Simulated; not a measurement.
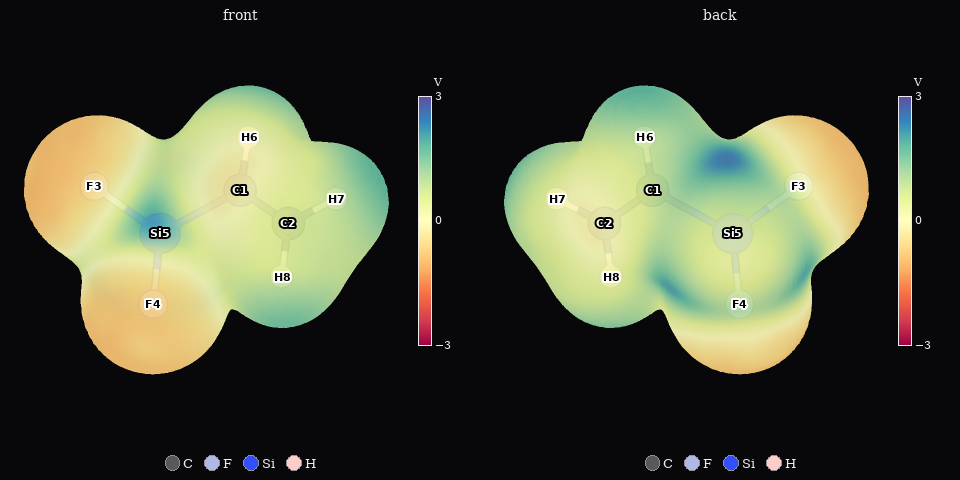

C₂H₃F₂Si (SMILES C=C[Si](F)F) (doublet). The molecular electrostatic potential painted on the density surface at 0.004 e/bohr³, seen from the front and from behind; red is negative and blue positive.

Geometry: BLYP-D3(BJ)/def2-SVP.

These are results of isolated molecule in a Gaussian basis; Kohn-Sham density functional theory, functional PBE0, not measurements.

The calculation's input:

```
crystal:
  periodic: [false, false, false]
  atoms:
    - symbol: C
      position_ang: [1.743409, 1.041895, 0.880028]
    - symbol: C
      position_ang: [0.821774, 1.327914, 1.826303]
    - symbol: F
      position_ang: [1.818691, -0.033691, -1.796499]
    - symbol: F
      position_ang: [0.028011, -1.002372, -0.106513]
    - symbol: Si
      position_ang: [1.578174, -0.464300, -0.228751]
    - symbol: H
      position_ang: [2.651927, 1.662186, 0.784389]
    - symbol: H
      position_ang: [0.929796, 2.193819, 2.501009]
    - symbol: H
      position_ang: [-0.084637, 0.714365, 1.953680]
basis:
  gaussian:
    orbitals: def2-TZVPD
magnetization:
  spin_polarized: true
  initial_magnetization: 1
hamiltonian:
  xc: pbe0
output: {forces: true, orbitals: {seedname: orbitals}}
```

Launched as:

```sh
dft run input.yaml --threads 2 --pin off --max-ram 4350MiB --events-out events.jsonl --progress --plain --runs-dir runs
```

Describe the electrostatic potential map.

The most negative region (about −1.0 V) lies over F3 and F4, the most positive (about +2.4 V) over Si5.

The run behind this (8 atoms in its input) took 13 s of wall time on 2 threads of Intel Xeon Platinum 8488C (Sapphire Rapids). The host was shared with other jobs. The program was a development build.
